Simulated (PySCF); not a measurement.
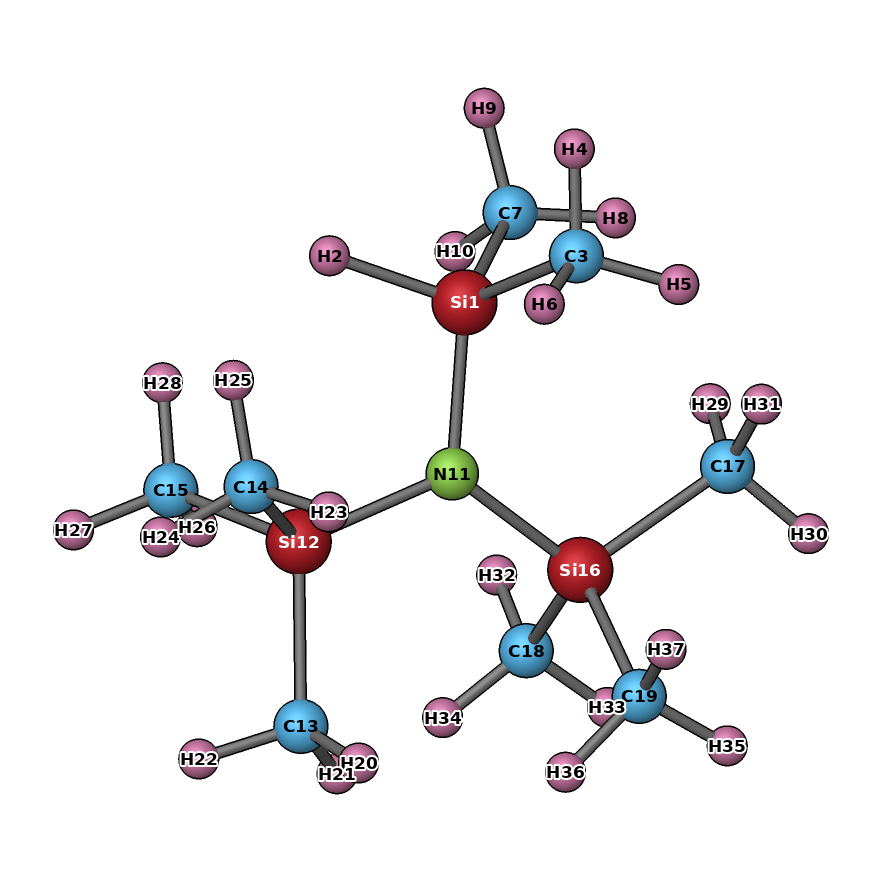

The questions are on isotropic NMR shieldings of the Si atoms. The geometry was computed by an optimisation with PBE0-D3(BJ)/def2-SVP. No frequency run is at hand to confirm it as a minimum. Level of theory: GIAO B3LYP/pcSseg-1 NMR shielding, non-relativistic, gas phase (PySCF 2.14.0).

List the isotropic NMR shieldings of the Si atoms.

```csv
atom,σ (ppm)
Si1,349.8
Si12,332.0
Si16,334.0
```

Run time: the B3LYP/pcSseg-1 NMR shielding run behind this (37 atoms in its input) took 65 s on 2 threads of Intel Xeon 6975P-C, with a peak memory of 3.1 GiB. The host was shared, so the time is rough.
